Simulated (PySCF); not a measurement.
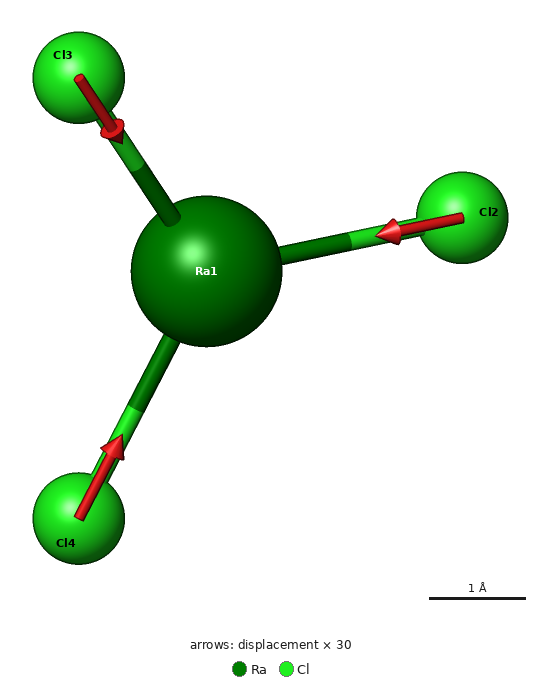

This is a relaxation of RaCl3 (charge −1). The starting structure is drawn; red arrows show the displacements, 30 times their true length. The two geometries are superimposed by the best rigid fit.

Style: ball-and-stick. Shown at a tilt.

All numbers below come from PySCF 2.14.0, RKS PBE, Ra CRENBL with ECP78, Cl def2-SVP; non-relativistic Hamiltonian with scalar-relativistic core potentials; density fitting. Set-up: symmetry kept (D3h).

Which element moves most?

Answer. Chlorine: up to 0.034 Å, against 0.000 Å for radium.

What did the optimiser do to the structure, and how much energy did it gain?

Answer. The energy falls by 0.97 kJ/mol in 3 geometry steps. The largest force component goes from 0.2 to 0.00027 eV/Å. The largest moves after the best rigid fit, 0.034 Å, are those of Cl2, Cl3 and Cl4. Ra stays in place. Among the contacts that change: Ra1–Cl2 2.967 → 2.933 Å.

Limits of the set-up: the basis has no diffuse functions, which an anion needs.

The PySCF run behind this (4 atoms in its input) needed 9.2 s of wall time on 2 threads of Arm Neoverse V1. The host was shared with other jobs.
